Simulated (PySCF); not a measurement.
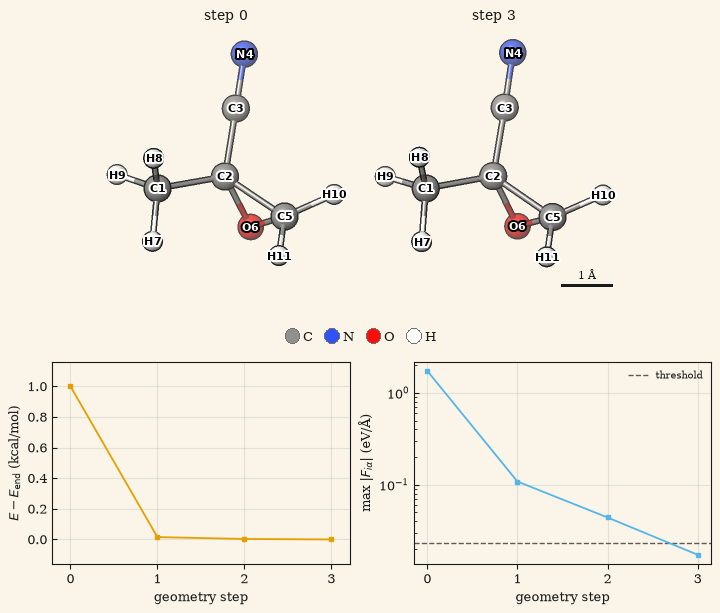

First and last geometry of a relaxation of C₄H₅NO, with the history of the run. A ball-and-stick model, seen at a tilt.

The start comes from GFN2-xTB.

Theory: PBE0-D3(BJ)/def2-SVP geometry optimisation, gas phase in PySCF 2.14.0, density-fitted response routines. 

Q: Did the run converge, and what did it change?

A: It converged. After 3 geometry steps the energy has fallen by 1.00 kcal/mol. Largest force component: 1.7 eV/Å at the start, 0.017 eV/Å at the end. The atom that moves furthest after the best rigid fit is H8 (0.050 Å). By element the largest moves are H 0.050 Å, N 0.033 Å, C 0.031 Å, O 0.029 Å. Some distances before and after: C2–C3 1.439 → 1.458 Å, C3–N4 1.143 → 1.157 Å, C5–H10 1.085 → 1.097 Å, C1–H7 1.087 → 1.098 Å. The run took of the order of 19 core-seconds on a shared host.

```
step  E − E(0), kcal/mol  largest force component, eV/Å
   0                0.00                         1.7367
   1               -0.99                         0.1083
   2               -1.00                         0.0439
   3               -1.00                         0.0172
```
